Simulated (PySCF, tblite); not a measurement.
# C₃H₈AsNSi: geometry, infrared bands and NMR shifts

Aim: predict the infrared bands and NMR shifts of C₃H₈AsNSi (`C#C[Si@@H](N)[AsH]C`).

Computed with tblite 0.8.0 and PySCF 2.14.0, with density-fitted response routines of our own, on a single molecule in the gas phase. Atoms count from 0, in the outputs and in this text.

### Step 1. Starting geometry

14 atoms, charge 0, multiplicity 1; geometry from: force field or distance geometry start.

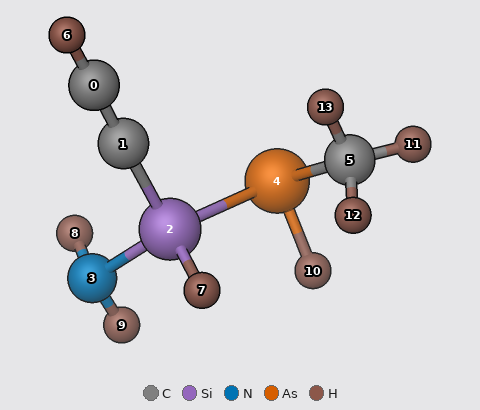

The starting geometry (carbon grey, silicon purple, nitrogen blue, arsenic orange, hydrogen brown), atoms numbered; sticks join atoms by distance.

### Step 2. Relaxing the molecule with GFN2-xTB

The job: settings as JSON, then the geometry in Å.

```
{"job": {"kind": "relax", "xc": "GFN2-xTB", "basis": "xTB"}, "charge": 0, "multiplicity": 1}
C     -2.230400    -1.823000     0.771900
C     -1.616800    -0.905800     0.282300
Si    -0.655500     0.455700    -0.427400
N     -1.642800     1.964000    -0.386100
As     1.290600     0.764600     0.791300
C      2.097800    -0.893400     0.092900
H     -2.788800    -2.616100     1.191400
H     -0.326700     0.145300    -1.822900
H     -1.791000     2.177600     0.631900
H     -1.048600     2.717800    -0.763400
H      1.937000     1.634700    -0.343800
H      3.163300    -0.937600     0.407100
H      2.041400    -0.914200    -1.002400
H      1.569900    -1.770100     0.510300
```

Launch:

```bash
$ OMP_NUM_THREADS=1 python probes_run.py task.json out
```

The driver reads the jobs from task.json and runs them one after another.

Standard output:

```text
step      E/eV     max force
  0    -474.46292    1.665
  1    -474.54315    2.742
  2    -474.54945    2.955
  3    -474.61166    0.395
  4    -474.62286    0.298
  5    -474.64810    0.673
  6    -474.65846    0.439
  7    -474.66958    0.241
  8    -474.67604    0.280
  9    -474.68237    0.317
 10    -474.68828    0.280
 11    -474.69424    0.262
 12    -474.69947    0.170
 13    -474.70329    0.146
 14    -474.70614    0.164
 15    -474.70940    0.221
 16    -474.71304    0.185
 17    -474.71574    0.150
 18    -474.71732    0.118
 19    -474.71858    0.116
 20    -474.72016    0.145
 21    -474.72196    0.157
 22    -474.72334    0.091
 23    -474.72407    0.071
 24    -474.72452    0.068
 25    -474.72496    0.082
 26    -474.72533    0.061
 27    -474.72559    0.056
 28    -474.72580    0.052
 29    -474.72606    0.056
 30    -474.72639    0.057
 31    -474.72671    0.056
 32    -474.72693    0.049
 33    -474.72708    0.037
 34    -474.72720    0.038
 35    -474.72733    0.037
 36    -474.72747    0.043
 37    -474.72764    0.043
 38    -474.72783    0.044
 39    -474.72806    0.045
 40    -474.72830    0.046
 41    -474.72854    0.049
 42    -474.72875    0.038
 43    -474.72892    0.041
 44    -474.72907    0.036
 45    -474.72923    0.039
 46    -474.72940    0.044
 47    -474.72951    0.028
 48    -474.72955    0.014
 49    -474.72958    0.013
 50    -474.72961    0.017
 51    -474.72966    0.027
 52    -474.72974    0.035
 53    -474.72984    0.033
 54    -474.72994    0.027
 55    -474.73003    0.025
 56    -474.73013    0.034
 57    -474.73023    0.042
 58    -474.73031    0.031
 59    -474.73038    0.023
 60    -474.73045    0.026
 61    -474.73056    0.044
 62    -474.73080    0.081
 63    -474.73120    0.116
 64    -474.73167    0.120
 65    -474.73115    0.261
 66    -474.73237    0.054
 67    -474.73254    0.052
 68    -474.73294    0.078
 69    -474.73332    0.091
 70    -474.73423    0.123
 71    -474.73498    0.068
 72    -474.73449    0.278
 73    -474.73576    0.042
 74    -474.73605    0.046
 75    -474.72783    0.720
 76    -474.73661    0.044
 77    -474.73704    0.047
 78    -474.72018    1.073
 79    -474.73786    0.046
 80    -474.73852    0.047
 81    -474.72425    1.054
 82    -474.73952    0.040
 83    -474.74036    0.049
 84    -474.72216    1.191
 85    -474.74130    0.048
 86    -474.74212    0.072
 87    -474.72044    1.268
 88    -474.74304    0.081
 89    -474.74382    0.105
 90    -474.71990    1.356
 91    -474.74476    0.109
 92    -474.74555    0.138
 93    -474.72196    1.316
 94    -474.74662    0.152
 95    -474.74749    0.171
 96    -474.72249    1.452
 97    -474.74874    0.159
 98    -474.74973    0.197
 99    -474.72723    1.337
100    -474.75132    0.208
101    -474.75252    0.225
102    -474.73022    1.426
103    -474.75456    0.208
104    -474.75604    0.234
105    -474.73631    1.352
106    -474.75878    0.231
107    -474.76065    0.243
108    -474.73992    1.416
109    -474.76413    0.213
110    -474.76641    0.231
111    -474.74531    1.441
112    -474.77060    0.196
113    -474.77325    0.214
114    -474.75852    1.231
115    -474.77854    0.193
116    -474.78142    0.184
117    -474.75899    1.425
118    -474.78587    0.163
119    -474.78819    0.168
120    -474.78874    0.547
121    -474.79251    0.123
122    -474.79366    0.174
123    -474.79517    0.235
124    -474.79634    0.189
125    -474.79731    0.138
126    -474.79929    0.206
127    -474.80205    0.363
128    -474.80591    0.169
129    -474.80839    0.289
130    -474.80947    0.140
131    -474.81059    0.073
132    -474.81122    0.056
133    -474.81167    0.061
134    -474.81225    0.050
135    -474.81274    0.060
136    -474.81336    0.072
137    -474.81398    0.067
138    -474.81438    0.049
139    -474.81465    0.044
140    -474.81491    0.049
141    -474.81523    0.052
142    -474.81555    0.053
143    -474.81581    0.049
144    -474.81603    0.049
145    -474.81624    0.038
146    -474.81652    0.058
147    -474.81688    0.068
148    -474.81730    0.065
149    -474.81761    0.051
150    -474.81778    0.051
151    -474.81787    0.049
152    -474.81796    0.043
153    -474.81809    0.045
154    -474.81829    0.047
155    -474.81852    0.040
156    -474.81867    0.022
157    -474.81875    0.019
158    -474.81881    0.019
159    -474.81889    0.028
160    -474.81901    0.028
161    -474.81910    0.021
162    -474.81916    0.014
163    -474.81918    0.017
164    -474.81920    0.016
165    -474.81922    0.017
166    -474.81925    0.017
167    -474.81927    0.014
168    -474.81930    0.015
169    -474.81932    0.019
170    -474.81935    0.021
171    -474.81938    0.020
172    -474.81941    0.017
173    -474.81945    0.014
174    -474.81950    0.017
175    -474.81955    0.019
176    -474.81962    0.025
177    -474.81971    0.028
178    -474.81983    0.026
179    -474.81991    0.015
180    -474.81995    0.011
181    -474.81997    0.008
```

Relaxation path: (not every step is listed)

| step | energy from step 0 (eV) | largest force (eV/Å) |
| --- | --- | --- |
| 0 | 0.0000 | 1.6647 |
| 1 | -0.0802 | 2.7421 |
| 2 | -0.0865 | 2.9553 |
| 3 | -0.1487 | 0.3946 |
| 4 | -0.1599 | 0.2984 |
| 5 | -0.1852 | 0.6731 |
| 6 | -0.1955 | 0.4395 |
| 7 | -0.2067 | 0.2408 |
| 8 | -0.2131 | 0.2800 |
| 24 | -0.2616 | 0.0685 |
| 40 | -0.2654 | 0.0456 |
| 56 | -0.2672 | 0.0341 |
| 72 | -0.2716 | 0.2777 |
| 88 | -0.2801 | 0.0815 |
| 104 | -0.2931 | 0.2341 |
| 120 | -0.3258 | 0.5469 |
| 136 | -0.3504 | 0.0720 |
| 152 | -0.3550 | 0.0429 |
| 168 | -0.3564 | 0.0146 |
| 176 | -0.3567 | 0.0250 |
| 177 | -0.3568 | 0.0285 |
| 178 | -0.3569 | 0.0262 |
| 179 | -0.3570 | 0.0151 |
| 180 | -0.3570 | 0.0114 |
| 181 | -0.3571 | 0.0082 |

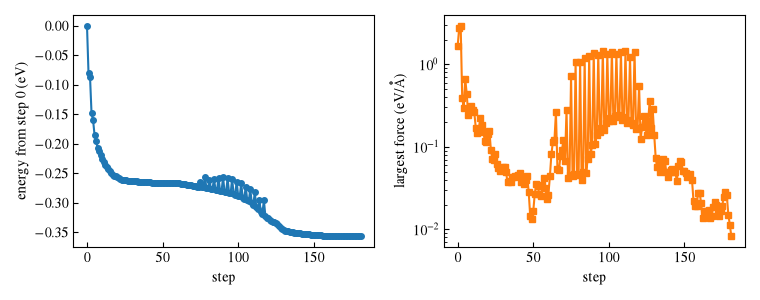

Energy and largest force along the relaxation.

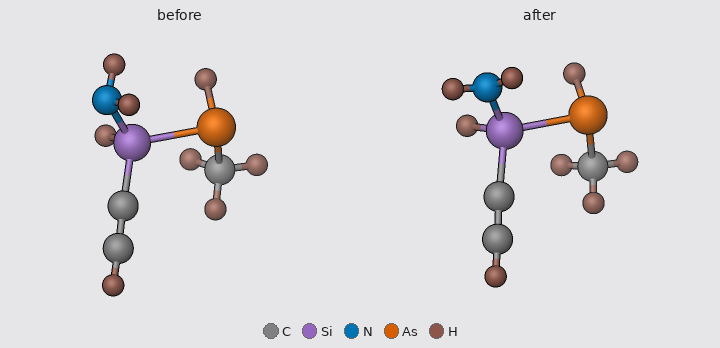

Before and after, at one scale.

Close pairs (by a distance rule), those that changed most:

| bond | before (Å) | after (Å) | change (Å) |
| --- | --- | --- | --- |
| Si2–N3 | 1.803 | 1.729 | -0.074 |
| As4–H10 | 1.570 | 1.509 | -0.060 |
| C1–Si2 | 1.811 | 1.868 | +0.057 |
| N3–H8 | 1.051 | 1.007 | -0.044 |
| N3–H9 | 1.031 | 1.008 | -0.023 |
| C5–H11 | 1.112 | 1.090 | -0.021 |
| Si2–As4 | 2.317 | 2.333 | +0.016 |
| C5–H13 | 1.105 | 1.090 | -0.015 |

The next job starts from the end point, and lists it.

### Step 3. Infrared spectrum with GFN2-xTB

The job: settings as JSON, then the geometry in Å.

```
{"job": {"kind": "ir", "xc": "GFN2-xTB", "basis": "xTB"}, "charge": 0, "multiplicity": 1}
C     -2.056076    -1.754272     0.875419
C     -1.506140    -0.839746     0.320078
Si    -0.598058     0.591040    -0.466699
N     -1.408299     2.110343    -0.309724
As     1.470707     0.821683     0.586547
C      2.122063    -0.980512     0.112917
H     -2.547605    -2.557259     1.347708
H     -0.627895     0.300372    -1.911946
H     -2.348090     2.199084    -0.659948
H     -1.317596     2.620350     0.554876
H      2.076122     1.493118    -0.622018
H      3.189167    -1.067071     0.319613
H      1.950930    -1.218563    -0.935666
H      1.600091    -1.719040     0.721875
```

Standard output:

```text
mode    cm-1     km/mol
  1      27.2      1.14
  2      68.1      0.48
  3     120.0      0.87
  4     125.2      0.42
  5     154.7      0.27
  6     185.7      5.15
  7     207.6     10.54
  8     249.6     19.73
  9     289.9     26.27
 10     365.6      4.59
 11     519.4    183.99
 12     568.1     45.68
 13     601.1    154.03
 14     617.6     40.64
 15     648.3     64.68
 16     662.1      5.61
 17     674.2     18.31
 18     682.4     70.52
 19     697.0    171.97
 20     825.2    165.39
 21     829.1      6.71
 22     882.6    148.94
 23     891.1    107.32
 24    1319.6      2.80
 25    1466.2      0.65
 26    1470.8      2.69
 27    1526.9     42.64
 28    1866.0    766.35
 29    2133.2    352.03
 30    2194.7     19.24
 31    2975.3     49.45
 32    2982.3     39.49
 33    2987.5     14.69
 34    3339.8      4.28
 35    3463.8      1.59
 36    3501.9      5.49
```

Which atoms move in the most intense modes:

| cm⁻¹ | km/mol | atoms |
| --- | --- | --- |
| 519 | 184.0 | H8 45 %, H9 29 %, N3 23 % |
| 601 | 154.0 | H7 71 %, H10 10 % |
| 697 | 172.0 | H7 48 %, H6 25 % |
| 825 | 165.4 | H8 30 %, H9 27 %, H11 12 % |
| 883 | 148.9 | N3 47 %, Si2 39 % |
| 891 | 107.3 | H10 32 %, H13 27 %, C5 15 %, H12 14 % |
| 1866 | 766.4 | H10 99 % |
| 2133 | 352.0 | H7 97 % |

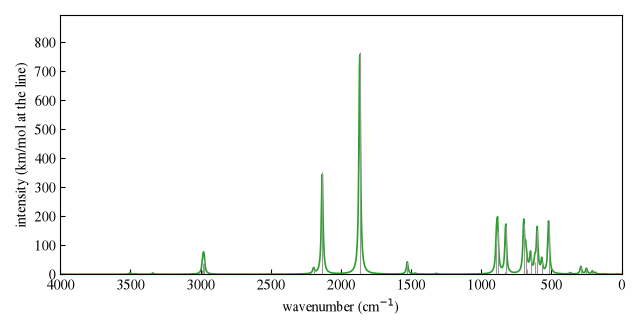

The infrared spectrum from these modes, unscaled. Lines are broadened to a width of 14 cm⁻¹ (Lorentzian).

### Step 4. Shielding tensors: PBE0/pcSseg-1

Settings changed since step 3:

```diff
@@ -1,2 +1,2 @@
-{"job": {"kind": "ir", "xc": "GFN2-xTB", "basis": "xTB"}, "charge": 0, "multiplicity": 1}
+{"job": {"kind": "nmr", "xc": "PBE0", "basis": "pcSseg-1"}, "charge": 0, "multiplicity": 1}
 C     -2.056076    -1.754272     0.875419
```

Level: GIAO PBE0/pcSseg-1 NMR shielding, non-relativistic, gas phase.

Standard output:

```text
coarse grid: 54184 points
cycle   1  E = -2698.2744778165  dE = -3.847e-01  |g| = 8.518e-01  |ddm| = 3.553e+00
cycle   2  E = -2698.2466704919  dE =  2.781e-02  |g| = 7.961e-01  |ddm| = 1.120e+00
cycle   3  E = -2698.3490141991  dE = -1.023e-01  |g| = 1.765e-01  |ddm| = 7.062e-01
cycle   4  E = -2698.3545660971  dE = -5.552e-03  |g| = 8.430e-02  |ddm| = 1.761e-01
cycle   5  E = -2698.3561916691  dE = -1.626e-03  |g| = 2.499e-02  |ddm| = 7.123e-02
cycle   6  E = -2698.3563433621  dE = -1.517e-04  |g| = 3.845e-03  |ddm| = 2.040e-02
cycle   7  E = -2698.3563470488  dE = -3.687e-06  |g| = 1.033e-03  |ddm| = 5.469e-03
final grid: 112592 points
cycle   8  E = -2698.3563223447  dE =  1.611e-07  |g| = 1.414e-03  |ddm| = 3.197e-03
cycle   9  E = -2698.3563218337  dE =  5.110e-07  |g| = 2.050e-03  |ddm| = 3.514e-03
cycle  10  E = -2698.3563228908  dE = -1.057e-06  |g| = 1.222e-04  |ddm| = 1.880e-03
cycle  11  E = -2698.3563228947  dE = -3.848e-09  |g| = 4.530e-05  |ddm| = 1.757e-04
cycle  12  E = -2698.3563228951  dE = -4.225e-10  |g| = 1.322e-05  |ddm| = 3.573e-05
converged SCF energy = -2698.3563228951

GIAO shielding tensors (ppm)
atom      isotropic    diamagn.    paramagn.     s11        s22        s33       span
  0 C       85.248     260.591    -175.342      4.920     11.411    239.413    234.493
  1 C       93.137     263.796    -170.660     -6.157     -5.459    291.027    297.183
  2 Si     383.138     879.091    -495.952    332.260    363.441    453.714    121.453
  3 N      248.727     315.890     -67.163    220.208    250.327    275.646     55.438
  4 As    1804.339    2878.617   -1074.278   1651.383   1776.115   1985.518    334.135
  5 C      188.966     248.634     -59.668    178.367    192.075    196.456     18.089
  6 H       29.672      33.326      -3.654     24.547     24.984     39.485     14.939
  7 H       26.329      28.721      -2.392     23.517     24.108     31.362      7.845
  8 H       31.135      28.717       2.418     23.353     26.517     43.534     20.181
  9 H       31.197      30.425       0.771     23.518     29.070     41.002     17.484
 10 H       28.937      30.003      -1.066     21.592     24.342     40.877     19.285
 11 H       30.701      28.254       2.447     24.522     27.392     40.189     15.667
 12 H       30.247      30.274      -0.027     23.953     28.124     38.664     14.711
 13 H       30.859      30.710       0.149     24.968     28.794     38.814     13.847
```

Wall time 41 s (1 thread of Arm Neoverse N1, shared host); peak memory 0.84 GiB.

Shifts follow as δ = σ(reference) − σ, with reference shieldings (ppm) from runs at the same level and on the same kind of geometry: ¹H TMS 31.72, ¹³C TMS 186.9, ²⁹Si TMS 349.2, ¹⁵N NH3 267.7, ⁷⁵As AsH3 1989. The references are single molecules in the gas phase, so shifts against H2O, NH3, PH3, H3PO4 or CFCl3 are not on the usual liquid scales and can be off by tens of ppm. Shifts against hydride references such as AlH4− lie on their own scale. Atoms listed in one row are averaged.

| atoms | environment | σ (ppm) | δ (ppm) |
| --- | --- | --- | --- |
| C0 | terminal alkyne carbon | 85.2 | 101.7 |
| C1 | alkyne carbon | 93.1 | 93.8 |
| C5 | methyl carbon bonded to As | 189.0 | -2.0 |
| H7 | hydrogen on a silicon bonded to C, As, N | 26.33 | 5.39 |
| H10 | hydrogen on an arsenic bonded to C, Si | 28.94 | 2.78 |
| H6 | hydrogen on a terminal alkyne carbon | 29.67 | 2.05 |
| H11, H12, H13 | hydrogen on a methyl carbon bonded to As | 30.60 | 1.11 |
| H8, H9 | hydrogen on a nitrogen bonded to Si | 31.17 | 0.55 |
| Si2 | silicon bonded to C, As, N, H | 383.1 | -34.0 |
| N3 | nitrogen bonded to Si, 2 H | 248.7 | 19.0 |
| As4 | arsenic bonded to C, Si, H | 1804 | 184 |

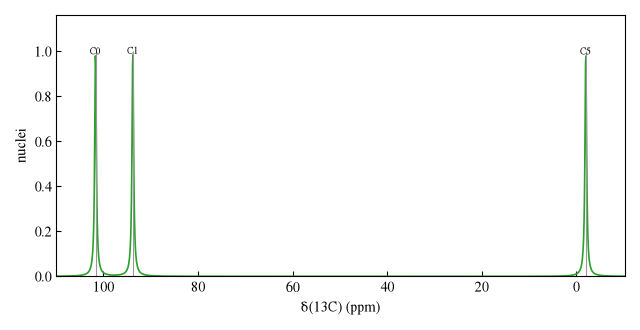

¹³C lines at the computed shifts, without couplings. Lines are broadened to a width of 0.41 ppm (Lorentzian).

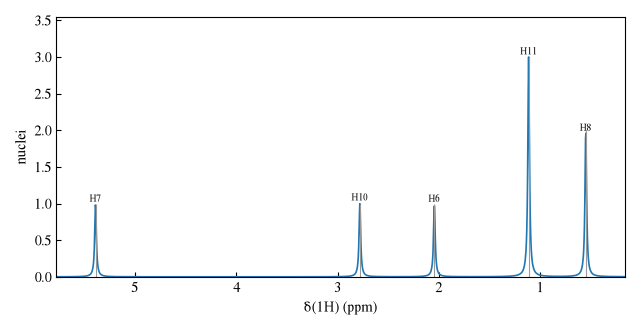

¹H lines at the computed shifts, without couplings. Lines are broadened to a width of 0.02 ppm (Lorentzian).

Charges from the same density, by scheme (e):

| atoms | Mulliken | IAO | Hirshfeld | ESP fit |
| --- | --- | --- | --- | --- |
| C0 | -0.22 | -0.20 | -0.10 | -0.28 |
| C1 | -0.18 | -0.35 | -0.17 | -0.29 |
| Si2 | 0.87 | 0.84 | 0.33 | 0.80 |
| N3 | -0.62 | -0.83 | -0.32 | -1.07 |
| As4 | -0.29 | 0.11 | 0.08 | -0.24 |
| C5 | -0.43 | -0.60 | -0.17 | -0.11 |

Hirshfeld charges:

C0 -0.10; C1 -0.17; Si2 0.33; N3 -0.32; As4 0.08; C5 -0.17; H6 0.09; H7 -0.08; H8 0.12; H9 0.11; H10 -0.03; H11 0.04; H12 0.04; H13 0.04

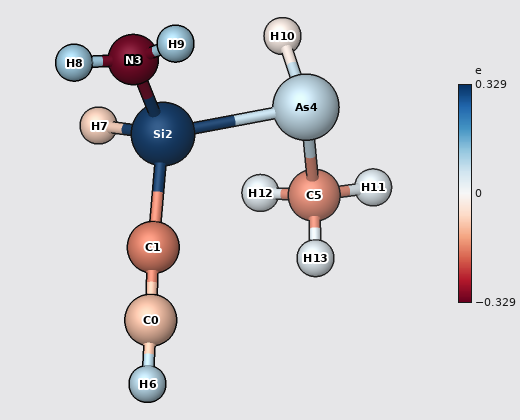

Hirshfeld charges, as colours on the atoms.

Mayer bond orders: C0–C1 2.57, C1–Si2 0.83, Si2–N3 1.07, Si2–As4 0.92, As4–C5 1.03.

### Step 5. Summary of results

| quantity | value |
| --- | --- |
| strongest single infrared mode (GFN2-xTB) | 1866 cm⁻¹, 766 km/mol |
| zero-point energy (GFN2-xTB) | 60.2 kcal/mol |
| ¹³C shifts against TMS (PBE0/pcSseg-1) | 101.7, 93.8, -2.0 ppm |
| ¹H shifts against TMS (PBE0/pcSseg-1, means over atoms taken as alike) | 5.39, 2.78, 2.05, 1.11, 0.55 ppm |
| ²⁹Si shifts against TMS (PBE0/pcSseg-1) | -34.0 ppm |
| ¹⁵N shifts against NH3 (PBE0/pcSseg-1) | 19.0 ppm |
| ⁷⁵As shifts against AsH3 (PBE0/pcSseg-1) | 184 ppm |

**Reading.** Relaxing lowered the energy by 0.357 eV in 181 steps; the close pair that moved most is Si2–N3, from 1.803 to 1.729 Å. All 36 modes are real, so the xTB geometry is a minimum. The strongest single mode, at 1866 cm⁻¹, moves mainly H10. Unscaled tight-binding wavenumbers are off by several per cent, some by more. Its intensities can rank the bands wrongly. At PBE0/pcSseg-1: The widest tensor belongs to As4: span 334 ppm, with a paramagnetic part of -1074 ppm. Spin-orbit coupling is left out, which matters for shieldings and couplings at and beside the heavy atoms.
